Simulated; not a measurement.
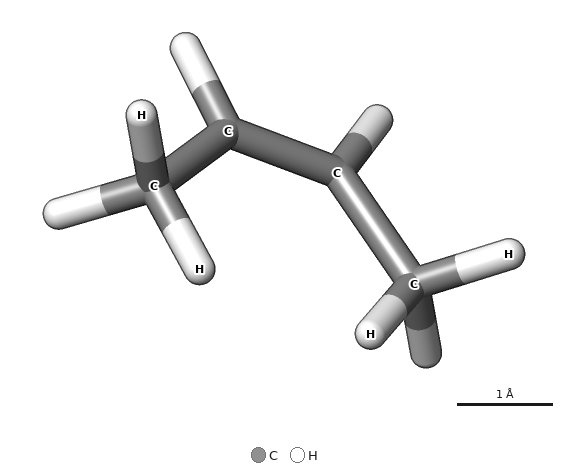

Figure 1. The structure as given in the input (stick view, seen at a tilt). Bond lengths as drawn: C–C 1.33 to 1.49 Å and C–H 1.09 Å.

## Run report: C4H8, single-point calculation

System: C4H8.
Method: CCSD(T)/6-31G*, RHF.

The geometry comes from this level: PBE0-D4/def2-TZVP.

Input file
```yaml
crystal:
  periodic: [false, false, false]
  atoms:
    - {symbol: C, position_ang: [-1.021990, 1.259800, -0.102080]}
    - {symbol: C, position_ang: [-0.674530, 0.097590, 0.764880]}
    - {symbol: C, position_ang: [0.275700, -0.810920, 0.562050]}
    - {symbol: C, position_ang: [1.227960, -0.891580, -0.582400]}
    - {symbol: H, position_ang: [-2.064420, 1.199680, -0.431230]}
    - {symbol: H, position_ang: [-0.924520, 2.199130, 0.451770]}
    - {symbol: H, position_ang: [-0.394570, 1.329310, -0.990670]}
    - {symbol: H, position_ang: [-1.277230, -0.006670, 1.664540]}
    - {symbol: H, position_ang: [0.382190, -1.593540, 1.310170]}
    - {symbol: H, position_ang: [1.119850, -1.844880, -1.109860]}
    - {symbol: H, position_ang: [1.088360, -0.090460, -1.308280]}
    - {symbol: H, position_ang: [2.263210, -0.847470, -0.228900]}
basis:
  gaussian:
    orbitals: "6-31G*"
    fitting: {mean_field: def2-universal-jkfit, correlation: def2-SVP-rifit.json}
correlation: {method: ccsd_t}
scf: {omitted_lower_state_checks: [cluster_reference, increment]}
output: {orbitals: {seedname: orbitals}}
```

Hardware: 1 thread of Arm Neoverse V2, 112 GiB of memory available, shared host.

Launched with:
```bash
dft run job.yaml --threads 1 --pin off --max-ram 3480MiB --events-out events.jsonl --progress --plain --runs-dir runs
```

Output
```
Functional definition: HF
  name "HF"
  exchange = exact_x
  correlation = 0
these checks for a lower state are left out or cut short: cluster_reference, increment
444 factors; integrals over basis functions are off by at most 5.3e-2 eV
304 factors; integrals over basis functions are off by at most 4.5e-1 eV
mean field evaluation 1: about -4245.6610 eV, gradient 2.7e1 eV
mean field evaluation 2: about -4247.6586 eV, gradient 8.8e0 eV
mean field evaluation 4: about -4247.8903 eV, gradient 2.3e-1 eV
mean field evaluation 8: about -4247.8907 eV, gradient 1.2e-6 eV
mean field -4247.89066346 eV, -156.1071025585 hartree, gradient 1.2e-6 eV, S^2 0.000000; 0 other end points of the search recorded, 0 dependent functions left out
4 core orbitals not correlated: weight in the atoms' cores, before any rotation towards them, 1.000 or more for the frozen orbitals, at most 0.000 for the correlated occupied ones
reference -4247.89066346 eV, -156.1071025585 hartree; 12, 12 occupied and 60, 60 virtual orbitals, 304 factors
second order -14.03096768 eV of doubles, -0.00000000 eV of singles
cycle   1  -14.84139837 eV  change   -8.1e-1 eV  update   8.5e-2
cycle   2  -15.30541879 eV  change   -4.6e-1 eV  update   2.7e-2
cycle   3  -15.38608909 eV  change   -8.1e-2 eV  update   1.0e-2
cycle   4  -15.38906660 eV  change   -3.0e-3 eV  update   3.0e-3
cycle   5  -15.38955419 eV  change   -4.9e-4 eV  update   8.5e-4
cycle   6  -15.38937658 eV  change    1.8e-4 eV  update   2.4e-4
cycle   7  -15.38939006 eV  change   -1.3e-5 eV  update   4.9e-5
cycle   8  -15.38939480 eV  change   -4.7e-6 eV  update   1.6e-5
perturbative correction -0.49264560 eV, -0.0181043918 hartree
Total energy: -4263.77270386 eV, -156.6907567780 hartree
Checks for a lower state left out: cluster_reference, increment
```

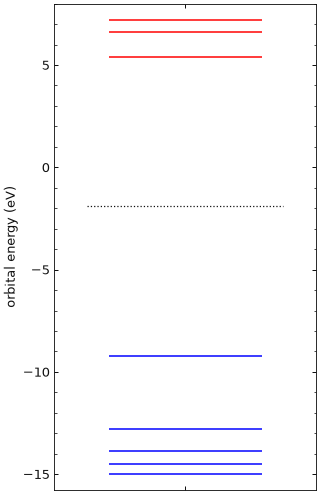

Figure 2. Orbital energies near the frontier (SCF reference); the dotted line parts filled from empty levels, and levels within 0.02 eV of each other stand side by side. Highest filled −9.20 eV, lowest empty 5.39 eV, 14.59 eV apart.

Key numbers

| quantity | value |
| --- | --- |
| outcome | converged |
| total energy | −156.690757 hartree |
| SCF energy | −156.107103 hartree |
| MP2 energy | −156.622731 hartree |
| CCSD energy | −156.672652 hartree |
| correlation energy | −0.583654 hartree |
| (T) correction | −0.018104 hartree |
| basis functions | 76 |
| T1 diagnostic | 0.010 |
| SCF solution under orbital rotations | stable |
| HOMO of the SCF reference | −9.20 eV |
| LUMO of the SCF reference | 5.39 eV |
| wall time | 2.5 s |
| peak memory | 0.17 GiB |
